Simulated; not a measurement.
CH4ClOSi (doublet)

Input

```
crystal:
  periodic: [false, false, false]
  atoms:
    - {symbol: C, position_ang: [-0.742511, 0.887918, -0.103259]}
    - {symbol: Si, position_ang: [0.670138, -0.268396, -0.463386]}
    - {symbol: O, position_ang: [1.320731, -0.676262, 0.990975]}
    - {symbol: Cl, position_ang: [-0.052325, -1.971348, -1.408448]}
    - {symbol: H, position_ang: [-1.245202, 1.179216, -1.026414]}
    - {symbol: H, position_ang: [-1.460581, 0.384725, 0.550442]}
    - {symbol: H, position_ang: [-0.373622, 1.784163, 0.399372]}
    - {symbol: H, position_ang: [1.975570, -1.377017, 1.005018]}
basis:
  gaussian: {orbitals: def2-TZVPP}
magnetization: {spin_polarized: true, initial_magnetization: 1}
hamiltonian: {xc: pbe0, dispersion: d4}
output: {orbitals: {seedname: orbitals}}
```

Run with:

```sh
dft run in.yaml --threads 2 --pin off --events-out ev --progress --plain --max-ram 32768MiB --backend cpu
```

Geometry: PBE0-D4/def2-TZVP.

Theory: UKS PBE0-D4/def2-TZVPP.

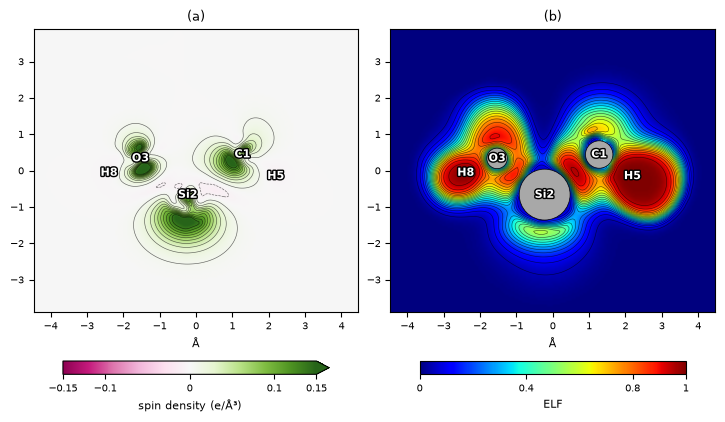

Figure 1. (a) spin density; (b) electron localisation function on the plane of atoms C1, Si2 and O3. Grey discs cover the atomic cores in the ELF map.

> Describe what can be read from this map.

The section cuts through C, Si, O and H sites. Si–O (1.64 Å): the ELF peaks at about 0.85 between the atoms: a shared but strongly polarised pair. C–Si (1.86 Å): the ELF peaks at about 0.95 between the atoms, as expected for a covalent bond. O–H (0.96 Å): the ELF climbs to about 1 towards the hydrogen, as it does in any bond to H (an ordinary covalent bond to hydrogen). C–H (1.09 Å): the ELF climbs to about 1 towards the hydrogen: a covalent bond by its length. The ELF also peaks beside O3, away from the bonds: non-bonding electrons, paired or unpaired. The unpaired spin (1 electron) lies mostly on Si2 (about 0.7), Cl4 (about 0.1), O3 (about 0.1) and C1 (about 0.1), in electrons by Hirshfeld's partition.

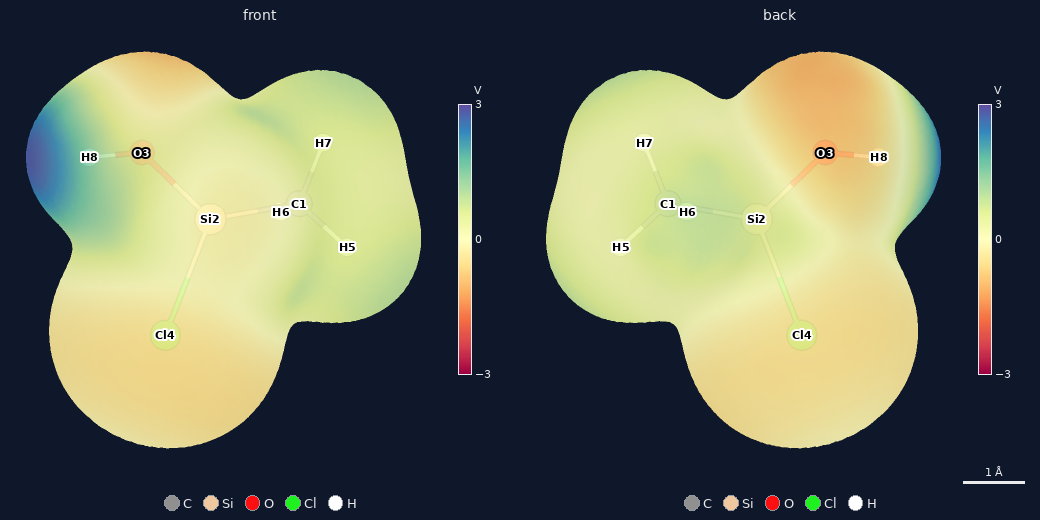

Figure 2. The molecular electrostatic potential painted on the density surface at 0.002 e/bohr³, seen from the front and from behind; red is negative and blue positive.

> Which sites attract a positive test charge, and which a negative one?

A positive charge is drawn to the negative regions and a negative charge to the positive ones. The most negative region (about −1.1 V) lies over O3, the most positive (about +2.8 V) over H8. O3 is a likely acceptor of a hydrogen bond.

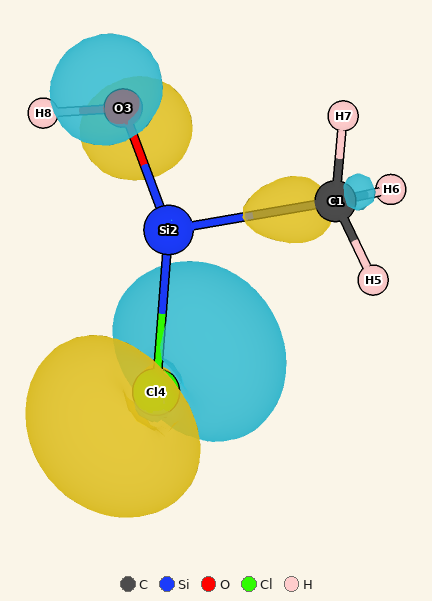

Figure 3. The HOMO−1 (β) at ±0.15 Å⁻³ᐟ² (yellow and cyan are the two phases), seen at a tilt.

> What is the character of this orbital?

By Hirshfeld shares it lies mainly on Cl4 (about 70 %) and O3 (about 15 %); largely a lone pair of Cl4. Its energy is −9.14 eV.

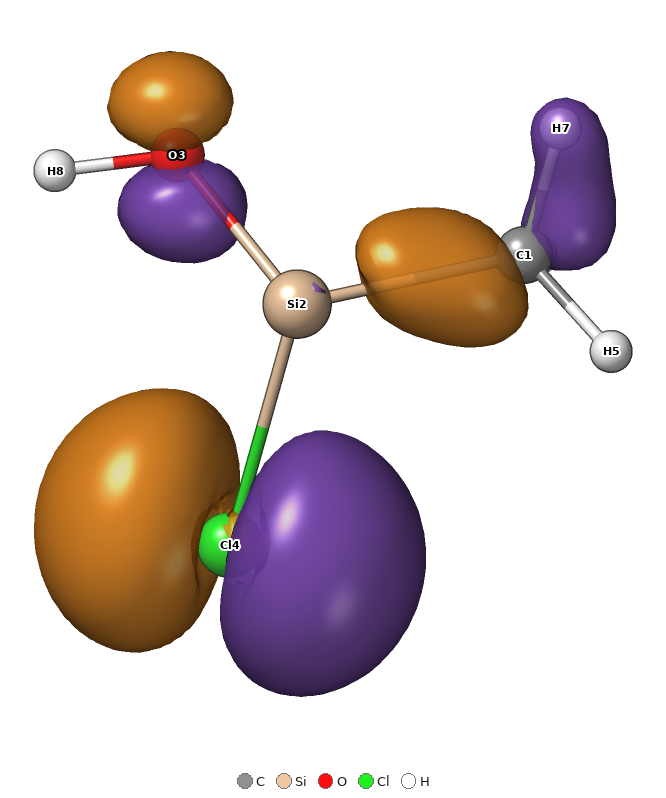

Figure 4. The HOMO (β) at ±0.15 Å⁻³ᐟ² (orange and purple are the two phases), seen across its widest extent.

> What is the character of this orbital?

Its weight (Hirshfeld) is mainly on Cl4 (about 75 %), Si2 (about 10 %), O3 (about 10 %) and C1 (about 5 %); largely a lone pair of Cl4. Its energy is −9.04 eV.

Cost: the PBE0-D4/def2-TZVPP single point behind this (8 atoms in its input) took 7 s of wall time on 2 threads (processor not recorded). The program was a development build.
